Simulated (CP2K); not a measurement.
# B2NH5 (SMILES BNB) at GFN2-xTB

Aim: the energy change on altering one bond length of B2NH5 at GFN2-xTB, from 2 runs. 

The calculation is run with CP2K 2026.2.

3 further runs of the same task are left out: 3 set aside as unsound or not needed. Runs told in other sessions of the task aren't counted.

**1. The system as given**

B2NH5 has 8 atoms, charge 0, and is taken as a singlet. SMILES: `BNB`. The shape is that of a PBE0-D4/def2-TZVP optimisation.

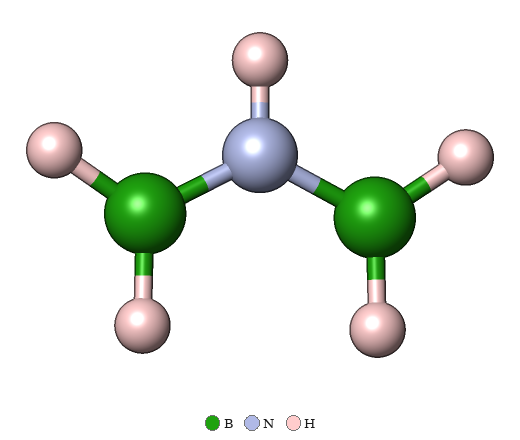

Viewed from a chosen angle; boron green, nitrogen light blue, hydrogen pink.

**2. The energy at GFN2-xTB**

gas.inp

```
&GLOBAL
   PROJECT gas
   RUN_TYPE ENERGY
   PRINT_LEVEL MEDIUM
&END GLOBAL

&FORCE_EVAL
   METHOD Quickstep
   &DFT
      &QS
         METHOD XTB
         EPS_DEFAULT 1.0E-10
         &XTB
            GFN_TYPE TBLITE
            &TBLITE
               METHOD GFN2
            &END TBLITE
            CHECK_ATOMIC_CHARGES F
         &END XTB
      &END QS
      &POISSON
         PERIODIC NONE
         POISSON_SOLVER ANALYTIC
      &END POISSON
      &SCF
         SCF_GUESS ATOMIC
         EPS_SCF 1.0E-07
         MAX_SCF 150
         ADDED_MOS 4
         &DIAGONALIZATION
            ALGORITHM STANDARD
         &END DIAGONALIZATION
         &MIXING
            METHOD DIRECT_P_MIXING
            ALPHA 0.4
         &END MIXING
      &END SCF
      &PRINT
         &MOMENTS
            PERIODIC F
            REFERENCE COM
            MAX_MOMENT 1
         &END MOMENTS
         &MO ON
            ENERGIES T
            OCCUPATION_NUMBERS T
            NDIGITS 6
            &EACH
               QS_SCF 0
            &END EACH
            ADD_LAST NUMERIC
         &END MO
         &HIRSHFELD OFF
         &END HIRSHFELD
      &END PRINT
   &END DFT
   &SUBSYS
      &CELL
         ABC 11.1 11.7 10.4
         PERIODIC NONE
      &END CELL
      &COORD
         B     -0.828200     0.654900    -0.693300
         N      0.260000     0.377700     0.170800
         B      0.695200    -0.910900     0.567700
         H     -1.449400    -0.261400    -1.140100
         H     -1.097800     1.791200    -0.954100
         H      0.771000     1.169500     0.536500
         H      1.631600    -1.014200     1.305600
         H      0.109700    -1.864100     0.150900
      &END COORD
      &TOPOLOGY
         &CENTER_COORDINATES
         &END CENTER_COORDINATES
      &END TOPOLOGY
   &END SUBSYS
&END FORCE_EVAL
```

Run with:

```sh
$ OMP_NUM_THREADS=1 cp2k.psmp -i gas.inp > gas.out 2>&1
```

Standard output:

```text
CP2K| version string:                                       CP2K version 2026.2
[...]
 GLOBAL| Method name                                                        CP2K
[...]
 GLOBAL| Run type                                                         ENERGY
[...]
                             - Atoms:                                          8
[...]
                             - Spherical basis functions:                     17
[...]
 Number of electrons:                                                         16
[...]
  *** SCF run converged in    14 steps ***
[...]
  Fermi energy:                                                -0.28253909137953
[...]
 TB_DIPOLE| Moment [Debye]          0.43999520       0.68232613       0.31495401
 TB_DIPOLE| Derivative [a.u.]       0.00000000       0.00000000       0.00000000
[...]
 ENERGY| Total FORCE_EVAL ( QS ) energy [hartree]             -7.986051583231765
[...]
```

It took 1 s on 1 thread of Intel Xeon Platinum 8259CL at 2.50GHz (Skylake/Cascade Lake), shared host; peak memory 0.22 GiB.

**3. The distorted shape, same level**

run.inp

```
&GLOBAL
  PROJECT_NAME run
  RUN_TYPE ENERGY
  PRINT_LEVEL MEDIUM
&END GLOBAL

&FORCE_EVAL
  METHOD QUICKSTEP
  &DFT
    CHARGE 0
    MULTIPLICITY 1
    &QS
      METHOD XTB
      EPS_DEFAULT 1.0E-10
      &XTB
        GFN_TYPE TBLITE
        &TBLITE
          METHOD GFN2
        &END TBLITE
        CHECK_ATOMIC_CHARGES F
      &END XTB
    &END QS
    &POISSON
      PERIODIC NONE
      POISSON_SOLVER ANALYTIC
    &END POISSON
    &SCF
      SCF_GUESS ATOMIC
      EPS_SCF 1.0E-07
      MAX_SCF 150
      ADDED_MOS 4
      &DIAGONALIZATION
        ALGORITHM STANDARD
      &END DIAGONALIZATION
      &MIXING
        METHOD DIRECT_P_MIXING
        ALPHA 0.4
      &END MIXING
    &END SCF
    &PRINT
      &MOMENTS
        PERIODIC F
        REFERENCE COM
        MAX_MOMENT 1
      &END MOMENTS
      &MO ON
        ENERGIES T
        OCCUPATION_NUMBERS T
        NDIGITS 6
        &EACH
          QS_SCF 0
        &END EACH
        ADD_LAST NUMERIC
      &END MO
      &HIRSHFELD OFF
      &END HIRSHFELD
    &END PRINT
  &END DFT
  &SUBSYS
    &CELL
      ABC [angstrom] 11.1 12 10.4
      PERIODIC NONE
    &END CELL
    &COORD
      B     -0.747319     0.314005    -0.615059
      N      0.340881     0.036805     0.249041
      B      0.776081    -1.251795     0.645941
      H     -1.368519    -0.602295    -1.061859
      H     -1.097800     1.791200    -0.954100
      H      0.851881     0.828605     0.614741
      H      1.712481    -1.355095     1.383841
      H      0.190581    -2.204995     0.229141
    &END COORD
    &TOPOLOGY
      &CENTER_COORDINATES
      &END CENTER_COORDINATES
    &END TOPOLOGY
  &END SUBSYS
&END FORCE_EVAL
```

Run with:

```sh
$ OMP_NUM_THREADS=1 cp2k.psmp -i run.inp > run.out 2>&1
```

Standard output:

```text
CP2K| version string:                                       CP2K version 2026.2
[...]
 GLOBAL| Method name                                                        CP2K
[...]
 GLOBAL| Run type                                                         ENERGY
[...]
                             - Atoms:                                          8
[...]
                             - Spherical basis functions:                     17
[...]
 Number of electrons:                                                         16
[...]
  *** SCF run converged in    15 steps ***
[...]
  Fermi energy:                                                -0.29055308415241
[...]
 TB_DIPOLE| Moment [Debye]          0.72288937      -0.07839644       0.56968457
 TB_DIPOLE| Derivative [a.u.]       0.00000000       0.00000000       0.00000000
[...]
 ENERGY| Total FORCE_EVAL ( QS ) energy [hartree]             -7.955161959658293
[...]
```

Run time: 1.1 s. Hardware: 1 thread of Intel Xeon Platinum 8259CL at 2.50GHz (Skylake/Cascade Lake), shared host; peak memory 0.22 GiB.

**4. Results**

Level: GFN2-xTB.

```
                                                         quantity         value
                                        first shape: total energy   -7.98605 Eh
           first shape: dipole moment (from atomic charges alone)        0.87 D
                                         first shape: HOMO energy     -11.24 eV
                                         first shape: LUMO energy      -6.79 eV
                                       first shape: HOMO–LUMO gap       4.45 eV
                                   first shape: dispersion energy  -7.44 kJ/mol
                                    distorted shape: total energy   -7.95516 Eh
       distorted shape: dipole moment (from atomic charges alone)        0.92 D
                                     distorted shape: HOMO energy     -11.06 eV
                                     distorted shape: LUMO energy      -7.01 eV
                                   distorted shape: HOMO–LUMO gap       4.05 eV
                               distorted shape: dispersion energy  -9.30 kJ/mol
energy change with the B1–H5 bond stretched from 1.197 to 1.556 Å      0.841 eV
```

What this shows: With the B1–H5 bond stretched from 1.197 to 1.556 Å the energy rises by 0.84 eV (81.1 kJ/mol). The first shape isn't relaxed at this level, so the change isn't measured from a minimum. The dipole (first shape) comes from point charges on the atoms alone, without atomic dipoles, so it is partial. The dipole (distorted shape) comes from point charges on the atoms alone, without atomic dipoles, so it is partial.
